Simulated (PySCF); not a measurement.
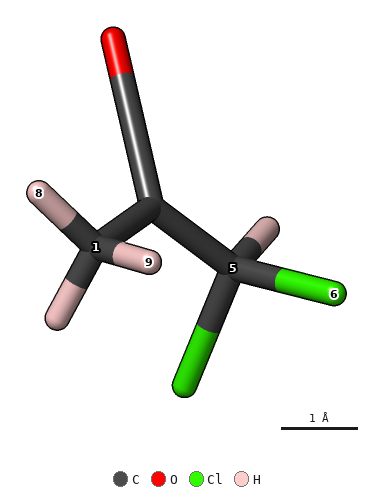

The input geometry (stick view, seen at a tilt; atoms are numbered from 1 in the order of the input). Bond lengths as drawn: C–C 1.32 to 1.50 Å, C–Cl 1.80 Å, C–H 1.10 Å and C–O 1.16 Å.

## NMR shielding calculation of C₄H₄Cl₂O

The run: NMR shielding calculation of C₄H₄Cl₂O, SMILES CC(=C=O)C(Cl)Cl. Method and program: GIAO PBE0/pcSseg-1 NMR shielding, non-relativistic, IEF-PCM acetone (PySCF 2.14.0).

The geometry comes from this level: PBE0-D3(BJ)/def2-SVP. It belongs to a series of runs on one base structure; here: solvent acetone. Figures and captions count atoms from 1; the log counts them from 0 in places.

## The program's output
```
coarse grid: 11160 points
cycle   1  E = -1149.6426780872  dE =  1.019e+00  |g| = 7.013e-01  |ddm| = 3.230e+00
cycle   2  E = -1149.3760348775  dE =  2.666e-01  |g| = 1.386e+00  |ddm| = 1.447e+00
cycle   3  E = -1149.7398449811  dE = -3.638e-01  |g| = 1.818e-01  |ddm| = 1.001e+00
cycle   4  E = -1149.7468873685  dE = -7.042e-03  |g| = 5.341e-02  |ddm| = 1.725e-01
cycle   5  E = -1149.7474925349  dE = -6.052e-04  |g| = 9.189e-03  |ddm| = 4.518e-02
cycle   6  E = -1149.7475090081  dE = -1.647e-05  |g| = 3.017e-03  |ddm| = 1.005e-02
cycle   7  E = -1149.7475105953  dE = -1.587e-06  |g| = 1.525e-03  |ddm| = 3.570e-03
final grid: 101024 points
cycle   8  E = -1149.7981690368  dE = -1.775e-05  |g| = 1.209e-02  |ddm| = 2.578e-02
cycle   9  E = -1149.7980896654  dE =  7.937e-05  |g| = 2.377e-02  |ddm| = 2.176e-02
cycle  10  E = -1149.7981949996  dE = -1.053e-04  |g| = 1.830e-03  |ddm| = 1.560e-02
cycle  11  E = -1149.7981955912  dE = -5.917e-07  |g| = 3.921e-04  |ddm| = 1.525e-03
cycle  12  E = -1149.7981956242  dE = -3.290e-08  |g| = 9.756e-05  |ddm| = 3.270e-04
cycle  13  E = -1149.7981956263  dE = -2.120e-09  |g| = 3.768e-05  |ddm| = 1.150e-04
cycle  14  E = -1149.7981956266  dE = -3.292e-10  |g| = 5.681e-06  |ddm| = 3.492e-05
```

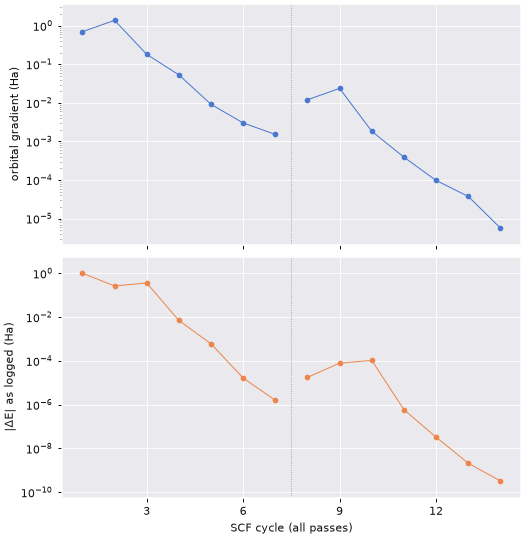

Convergence of the self-consistent field: orbital gradient and size of the energy change against the SCF cycle. The dotted line marks the change from a coarse to the final integration grid. The first 7 cycles use a coarse grid, the final grid takes over at cycle 8, and the field converges after 14 cycles in all.

```
converged SCF energy = -1149.7981956266

GIAO shielding tensors (ppm)
atom      isotropic    diamagn.    paramagn.     s11        s22        s33       span
  0 C      177.899     241.771     -63.872    171.476    176.558    185.665     14.189
  1 C      146.941     261.119    -114.178    114.539    153.648    172.635     58.096
  2 C      -17.850     259.758    -277.608    -99.100    -43.340     88.889    187.989
  3 O      -60.523     401.645    -462.168   -205.568   -130.157    154.157    359.725
  4 C       96.625     239.621    -142.995     52.699    103.843    133.335     80.637
  5 Cl     635.408    1145.242    -509.834    212.667    657.848   1035.709    823.041
  6 Cl     634.049    1145.291    -511.243    209.982    656.639   1035.525    825.543
  7 H       29.339      27.240       2.099     24.617     26.552     36.847     12.230
  8 H       29.109      26.599       2.511     23.610     28.375     35.342     11.732
  9 H       29.103      26.631       2.472     23.619     28.311     35.379     11.759
 10 H       24.413      27.044      -2.631     21.051     23.655     28.533      7.482
```

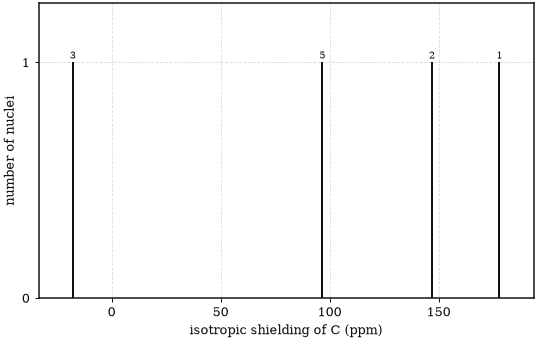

Isotropic shieldings of the carbon nuclei in this fixed geometry, labelled by atom number; shielding grows to the right, so chemical shift grows to the left. The least shielded is C3 (−17.9 ppm), the most shielded C1 (177.9 ppm).

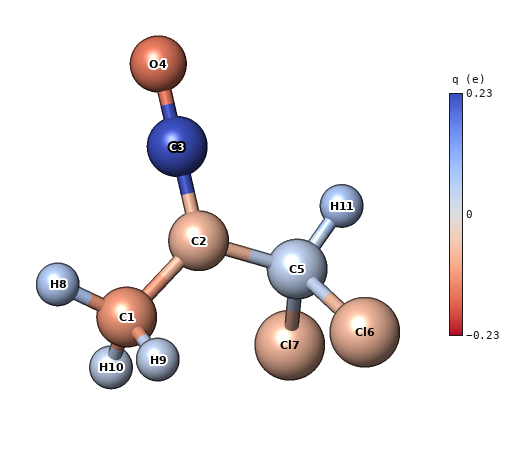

Hirshfeld charges, as the colour of each atom (ball-and-stick view, seen at a tilt; atoms are numbered from 1 in the order of the input). By element: C −0.11 to +0.22, O −0.15, Cl −0.07 and H +0.04 to +0.07 e.

This output came from the following input.

## Input file
```
{"job": {"kind": "nmr", "xc": "PBE0", "basis": "pcSseg-1", "solvent": "acetone", "pop": true}, "charge": 0, "multiplicity": 1}
C     -0.799982    -0.899841     0.042012
C     -0.074586     0.416909     0.014239
C     -0.718538     1.570358    -0.060287
O     -1.284493     2.581200    -0.127040
C      1.408864     0.465824     0.061542
Cl     2.040196    -0.273571     1.570656
Cl     2.136149    -0.375121    -1.348135
H     -1.888960    -0.765712     0.009267
H     -0.543359    -1.447196     0.962218
H     -0.497111    -1.511616    -0.821860
H      1.795924     1.490637     0.038470
```

The first line tells a small driver script what to run in PySCF; the rest is the geometry in Å.

## Key numbers

| quantity | value |
| --- | --- |
| outcome | converged |
| total energy | −1149.798196 hartree |
| HOMO | −7.00 eV |
| LUMO | −1.53 eV |
| dipole moment | 1.60 D |
| isotropic shielding, C | −17.9 to 177.9 ppm |
| isotropic shielding, O | −60.5 ppm |
| isotropic shielding, Cl | 634.0 to 635.4 ppm |
| isotropic shielding, H | 24.4 to 29.3 ppm |
| hardware | 1 CPU thread, shared host |
| wall time | 16 s |
| peak memory | 0.86 GiB |
